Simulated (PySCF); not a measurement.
# Two runs on C$_{4}$H$_{9}$Cl

System: C$_{4}$H$_{9}$Cl (Butane, 1-chloro-), SMILES CCCCCl.
Method of run A: GIAO PBE0/STO-3G NMR shielding, non-relativistic, gas phase (PySCF 2.14.0).

The geometry comes from this level: PBE0-D3(BJ)/def2-SVP. Text and figures count atoms from 1; the logs count them from 0 in places.

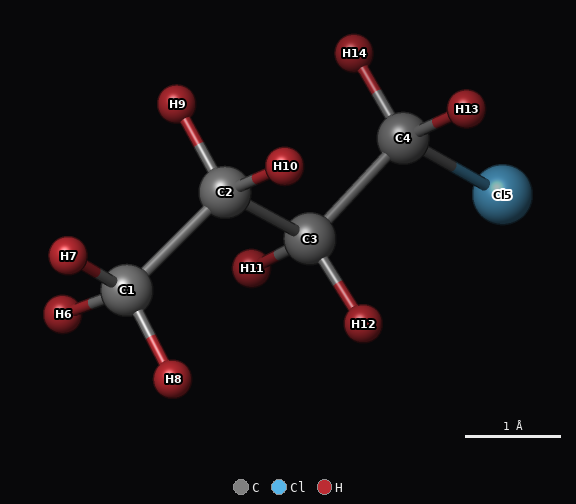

Fig. 1: The input geometry (ball-and-stick view, seen at a tilt; atoms are numbered from 1 in the order of the input).

**Input, run A**
```
{"job": {"kind": "nmr", "xc": "PBE0", "basis": "STO-3G", "pop": true}, "charge": 0, "multiplicity": 1}
C     -1.962884     0.003975    -0.280768
C     -0.487072    -0.024638    -0.645182
C      0.425657     0.049910     0.573235
C      1.889175    -0.043765     0.203764
Cl     2.945472     0.053112     1.645147
H     -2.233360    -0.854101     0.354608
H     -2.601069    -0.030111    -1.176421
H     -2.218454     0.919394     0.276379
H     -0.263393    -0.943869    -1.214927
H     -0.255896     0.813765    -1.325876
H      0.181541    -0.760879     1.280314
H      0.254316     0.994586     1.116390
H      2.188392     0.774543    -0.466572
H      2.118143    -0.995737    -0.296879
```

The first line tells a small driver script what to run in PySCF; the rest is the geometry in Å.

Launched with:
```bash
OMP_NUM_THREADS=1 python <driver script> task.json out
```

Hardware: 1 CPU thread, shared host.

**Output (run A)**
```
coarse grid: 11552 points
cycle   1  E = -610.8674500184  dE = -6.998e-02  |g| = 2.384e-01  |ddm| = 4.323e+00
cycle   2  E = -610.8781748768  dE = -1.072e-02  |g| = 2.150e-01  |ddm| = 7.747e-01
cycle   3  E = -610.8933829541  dE = -1.521e-02  |g| = 2.136e-02  |ddm| = 3.250e-01
cycle   4  E = -610.8935285139  dE = -1.456e-04  |g| = 4.827e-03  |ddm| = 3.542e-02
cycle   5  E = -610.8935352353  dE = -6.721e-06  |g| = 1.296e-03  |ddm| = 8.325e-03
final grid: 104928 points
cycle   6  E = -610.8607431852  dE = -4.816e-06  |g| = 2.930e-03  |ddm| = 1.054e-02
cycle   7  E = -610.8607438818  dE = -6.967e-07  |g| = 2.531e-03  |ddm| = 7.472e-03
cycle   8  E = -610.8607459642  dE = -2.082e-06  |g| = 1.634e-04  |ddm| = 3.612e-03
cycle   9  E = -610.8607459730  dE = -8.814e-09  |g| = 2.138e-05  |ddm| = 2.533e-04
cycle  10  E = -610.8607459731  dE = -1.505e-10  |g| = 2.743e-06  |ddm| = 3.560e-05
converged SCF energy = -610.8607459731

GIAO shielding tensors (ppm)
atom      isotropic    diamagn.    paramagn.     s11        s22        s33       span
  0 C      214.537     242.881     -28.344    206.718    207.959    228.934     22.217
  1 C      208.886     244.342     -35.455    197.768    207.434    221.457     23.689
  2 C      204.727     244.559     -39.833    188.472    201.873    223.835     35.363
  3 C      187.882     244.863     -56.980    158.595    185.057    219.996     61.401
  4 Cl    1000.270    1125.761    -125.491    929.242    959.645   1111.923    182.681
  5 H       31.866      30.106       1.759     26.621     29.690     39.286     12.665
  6 H       31.693      28.878       2.815     26.405     28.121     40.553     14.149
  7 H       31.853      30.084       1.769     26.588     29.727     39.243     12.655
  8 H       31.892      32.020      -0.128     25.603     31.141     38.933     13.331
  9 H       31.849      31.953      -0.104     25.609     30.932     39.007     13.398
 10 H       31.411      31.833      -0.422     24.570     32.330     37.334     12.764
 11 H       31.389      31.778      -0.390     24.617     32.169     37.380     12.763
 12 H       30.407      29.839       0.569     23.715     30.496     37.011     13.297
 13 H       30.413      29.863       0.549     23.727     30.486     37.025     13.297
```

Run B used a changed input.

**The two runs side by side**

```tsv
quantity	run A	run B
outcome	converged	converged
total energy (hartree)	−610.860746	−617.761212
HOMO (eV)	−6.46	−8.32
LUMO (eV)	4.57	0.24
dipole moment (D)	2.43	2.30
shielding of C1 (ppm)	214.5	171.3
shielding of C2 (ppm)	208.9	162.3
shielding of C3 (ppm)	204.7	147.0
shielding of C4 (ppm)	187.9	137.2
shielding of Cl5 (ppm)	1000.3	846.4
shielding of H13 (ppm)	30.4	28.2
shielding of H14 (ppm)	30.4	28.2
SCF iterations	10	13
basis functions	38	197
wall time (shared host)	2.7 s	23 s
```

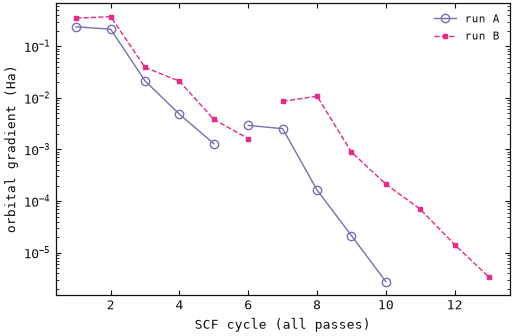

Fig. 2: Convergence of the two runs: orbital gradient against the SCF cycle. A break in a curve parts two SCF passes (coarse and final grid). Run A takes 10 cycles in all, and run B takes 13.

Which change of the input explains these differences?

The change (lines with − go, lines with + come):
```diff
-"basis": "STO-3G"
+"basis": "6-311+G(2d,p)"
```

The total energy of run B is 4330.1 kcal/mol lower, which measures the change of settings and not a stability. The HOMO goes from −6.46 to −8.32 eV. The LUMO goes from 4.57 to 0.24 eV. The dipole moment goes from 2.43 to 2.30 D. Of all shieldings, the largest change is that of Cl5, by −153.9 ppm. Diffuse functions give room to the loosely bound empty orbitals, which lowers the LUMO. The SCF takes 13 iterations against 10. The basis functions go from 38 to 197.

**Output (run B)**
```
coarse grid: 11552 points
cycle   1  E = -617.7251880956  dE =  2.096e-01  |g| = 3.508e-01  |ddm| = 3.208e+00
cycle   2  E = -617.7220471644  dE =  3.141e-03  |g| = 3.763e-01  |ddm| = 1.051e+00
cycle   3  E = -617.7578316844  dE = -3.578e-02  |g| = 3.899e-02  |ddm| = 6.064e-01
cycle   4  E = -617.7581047557  dE = -2.731e-04  |g| = 2.108e-02  |ddm| = 6.545e-02
cycle   5  E = -617.7582073151  dE = -1.026e-04  |g| = 3.833e-03  |ddm| = 2.208e-02
cycle   6  E = -617.7582104890  dE = -3.174e-06  |g| = 1.624e-03  |ddm| = 9.011e-03
final grid: 104928 points
cycle   7  E = -617.7611929739  dE = -4.760e-05  |g| = 8.598e-03  |ddm| = 1.247e-01
cycle   8  E = -617.7611817396  dE =  1.123e-05  |g| = 1.078e-02  |ddm| = 3.052e-02
cycle   9  E = -617.7612118773  dE = -3.014e-05  |g| = 8.884e-04  |ddm| = 1.724e-02
cycle  10  E = -617.7612120600  dE = -1.827e-07  |g| = 2.127e-04  |ddm| = 1.724e-03
cycle  11  E = -617.7612120697  dE = -9.749e-09  |g| = 6.937e-05  |ddm| = 3.024e-04
cycle  12  E = -617.7612120708  dE = -1.137e-09  |g| = 1.425e-05  |ddm| = 1.064e-04
cycle  13  E = -617.7612120709  dE = -4.366e-11  |g| = 3.345e-06  |ddm| = 2.530e-05
converged SCF energy = -617.7612120709

GIAO shielding tensors (ppm)
atom      isotropic    diamagn.    paramagn.     s11        s22        s33       span
  0 C      171.297     246.477     -75.180    160.398    164.746    188.747     28.349
  1 C      162.278     237.220     -74.943    152.154    160.088    174.591     22.437
  2 C      146.989     238.912     -91.922    121.297    142.397    177.274     55.978
  3 C      137.177     246.771    -109.594    105.989    134.727    170.815     64.825
  4 Cl     846.380    1143.222    -296.842    672.318    777.969   1088.854    416.537
  5 H       30.645      30.855      -0.210     26.744     28.888     36.303      9.558
  6 H       30.360      29.786       0.574     26.003     27.692     37.384     11.381
  7 H       30.638      30.849      -0.211     26.715     28.938     36.262      9.547
  8 H       30.352      30.011       0.341     25.411     30.588     35.057      9.647
  9 H       30.295      29.828       0.467     25.404     30.357     35.123      9.719
 10 H       29.884      29.385       0.499     25.374     31.607     32.671      7.297
 11 H       29.838      29.293       0.545     25.410     31.405     32.700      7.290
 12 H       28.193      31.417      -3.223     22.175     29.187     33.218     11.043
 13 H       28.198      31.448      -3.250     22.198     29.148     33.246     11.049
```

Hardware for the timed runs behind this: one thread of Intel Xeon Platinum 8488C. The machines were shared with other jobs.
